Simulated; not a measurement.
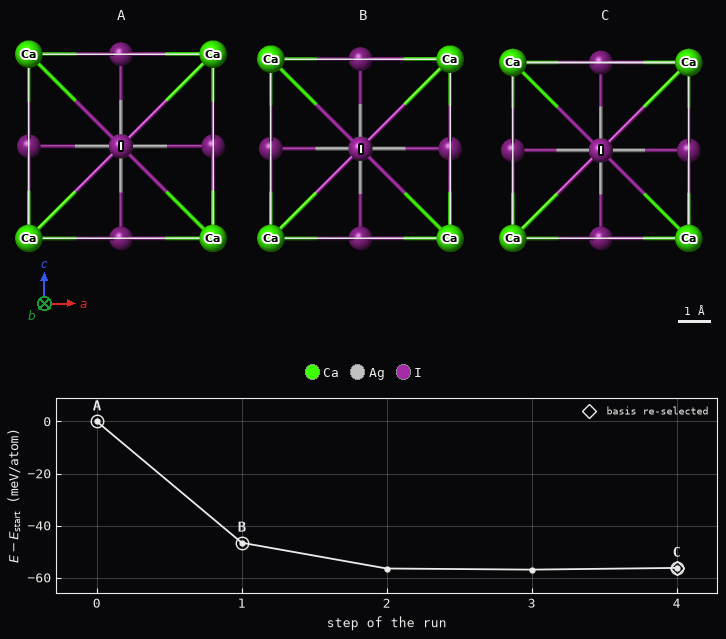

Frames of a relaxation of crystalline CaAgI$_{3}$ (built on the KZnF3-221 type type), marked on the history of the run. Style: ball-and-stick. Shown: the cell of the calculation, along the b axis.

Method: DFT, PBEsol, plane waves, PAW.

Input
```yaml
crystal:
  lattice:
    - [5.89922885, 0.0, 0.0]
    - [0.0, 5.89922885, 0.0]
    - [0.0, 0.0, 5.89922885]
  atoms:
    - { symbol: Ca, position: [0.0, 0.0, 0.0] }
    - { symbol: Ag, position: [0.5, 0.5, 0.5] }
    - { symbol: I, position: [0.0, 0.5, 0.5] }
    - { symbol: I, position: [0.5, 0.0, 0.5] }
    - { symbol: I, position: [0.5, 0.5, 0.0] }
kpoints:
  mp_grid: { grid: [4, 4, 4] }
hamiltonian:
  xc: pbesol
scf:
  occupations: { method: fermi_dirac, width: 0.03 }
relax:
  f_tol: 0.01
  cell: {}
  max_steps: 120
```

Launched with:
```bash
dft run input.yaml --threads 2 --pin off --max-ram 29491MiB --backend cpu --events-out ev --progress --plain --runs-dir out
```

Question: Describe the path.

Answer: The atoms keep their places relative to the cell (all moves are under 0.005 Å). Cell: a = b = c 5.899 → 5.632 Å (−4.5 %). Volume −13.0 %. Among the contacts that change: Ca1–I3 4.171 → 3.983 Å, Ag2–I3 2.950 → 2.816 Å. The space group stays Pm-3m (No. 221). Over 3 accepted moves (4 points after the start) the energy falls by 56.3 meV per atom. All forces vanish by symmetry, so only the cell relaxes. The pressure goes from −3.01 to −0.03 GPa. The SCF was repeated once at an unchanged geometry on a basis and grid sized afresh for the cell, which shifted the energy by 0.7 meV per atom at most. Energy changes below include the shifts from bases selected anew. From step 0 to 1: volume −7.9 %, energy −46.6 meV per atom. From step 1 to 4: volume −5.5 %, energy −9.7 meV per atom.

The PBEsol relaxation behind this (5 atoms in its input) took 13 s of wall time on 2 threads of AMD EPYC 7R13 (Zen 3), with a peak memory of 0.53 GiB. The host was shared with other jobs. The program was a development build.
